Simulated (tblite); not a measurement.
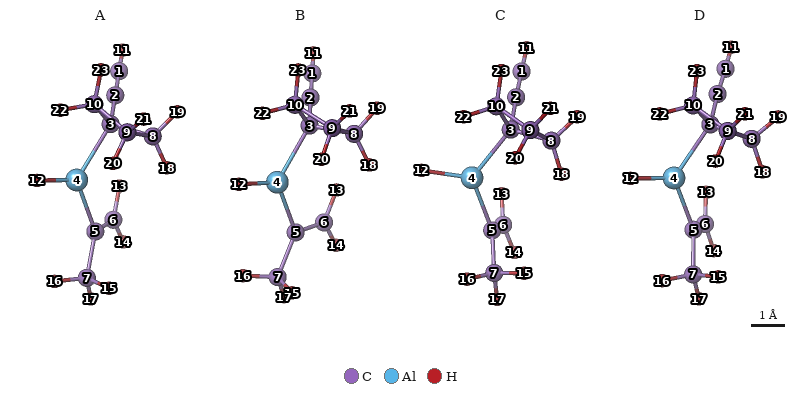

4 geometries from one relaxation of C9H13Al, in shuffled order. Style: ball-and-stick. Shown from a free direction.

Computed with tblite 0.8.0, GFN2-xTB geometry optimisation, gas phase. 

### Put them in the order of the run, from the start to the converged end.

C, D, A, B. They are steps 0, 41, 97, 181, at +14.2 kcal/mol, +1.99 kcal/mol, +0.60 kcal/mol relative to the last. H13 moves most after the best rigid fit: 1.42 Å. By element the largest moves are H 1.42 Å, C 0.83 Å, Al 0.41 Å. Some distances before and after: C3–Al4 1.968 → 2.029 Å, C3–C8 1.507 → 1.557 Å, Al4–H12 1.591 → 1.555 Å, C10–H23 1.123 → 1.089 Å. Among the angles between lasting bonds that change: Al4–C3–C8 116.5° → 107.1°, Al4–C3–C10 111.4° → 102.3°, H20–C9–H21 117.4° → 109.2°. Among other motions, torsion angles change about Al4–C5 by about 65°, C3–Al4 by about 20°. Over 181 geometry steps the energy falls by 14.2 kcal/mol.

Run time: the GFN2-xTB geometry optimisation behind this (23 atoms in its input) needed 2 s on one thread of Arm Neoverse V1, with a peak memory of 0.18 GiB. The host was shared with other jobs.
